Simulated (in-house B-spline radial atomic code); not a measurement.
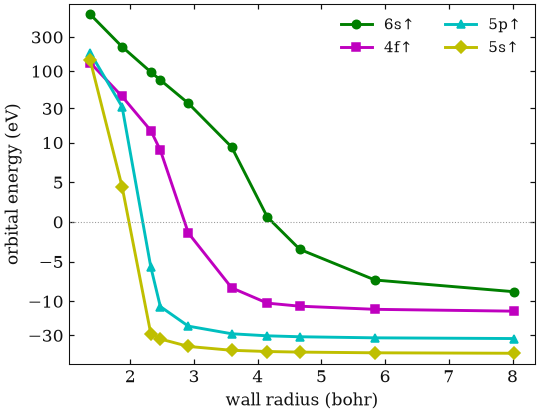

System: the ytterbium ion Yb⁺, configuration [Xe] 4f14 6s1 (high spin). It is put inside a hard spherical wall of varying radius. Method: non-relativistic r2SCAN, spin-polarised, spherical fractional occupations, point nucleus, hard spherical wall, basis-set limit; computed with an in-house B-spline radial code. The plot shows the outer orbital energies (spin up), on a scale that is linear within ±10 eV and logarithmic beyond.

How do the levels move, and do any cross?

Answer. The levels rise as the wall closes in: 6s↑ goes from −8.79 eV at 8.02 bohr to 622.0 eV at 1.37 bohr and passes zero between 4.66 and 4.15 bohr. On compression 4f↑ drops below 5p↑ between 1.87 and 1.37 bohr and 4f↑ drops below 5s↑ between 1.87 and 1.37 bohr; in each crossing pair the level of higher l rises less. The fastest to rise is 6s↑ (by 630.8 eV), the slowest 4f↑ (by 144.7 eV): the wall presses hardest on the most extended orbitals.

Cost: 10 timed runs behind this took 0.24 to 0.33 s of wall time each (median 0.29 s), on one thread (processor not recorded).
